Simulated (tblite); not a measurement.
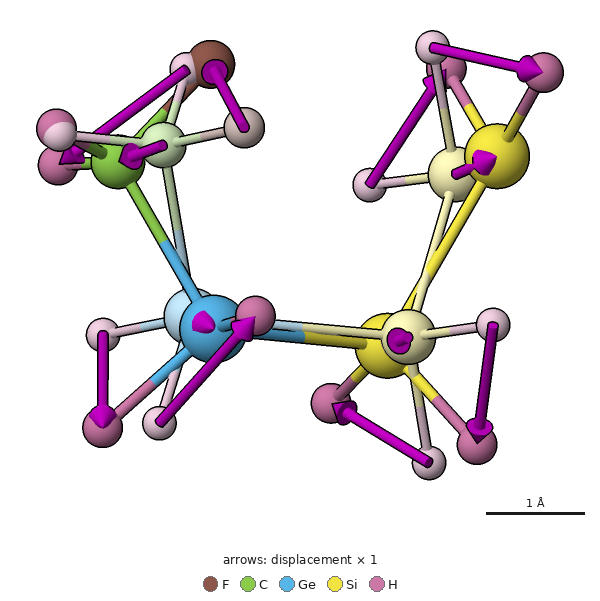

This is a relaxation of CH$_{8}$FGeSi$_{2}$ (multiplicity 2). The starting structure is drawn faded, the final one solid; purple arrows show the displacements, at their true length. The two geometries are superimposed by the best rigid fit.

Style: ball-and-stick. Shown from a free direction.

The calculation used GFN2-xTB geometry optimisation, gas phase (tblite). 

Q: Describe the change and its energy.

A: The atom that moves furthest after the best rigid fit is an H atom (2.09 Å). Largest moves by element: H 2.09 Å, F 2.02 Å, C 0.77 Å, Si 0.74 Å, Ge 0.59 Å. Some distances before and after: Ge–Si 2.302 → 2.366 Å, C–Ge 1.940 → 1.998 Å, Ge–H 1.554 → 1.517 Å, Si–Si 2.248 → 2.284 Å. Bond angles that change, for instance: Si–Ge–H 109.6° → 123.6°, Si–Si–H 109.2° → 120.0°, Si–Si–H 108.9° → 119.4°. Among other motions, groups turn about Ge–Si by about 100°. The energy falls by 7.67 kcal/mol in 215 geometry steps. The run took 1.4 s on 1 thread of Arm Neoverse V1, with other jobs on the host.
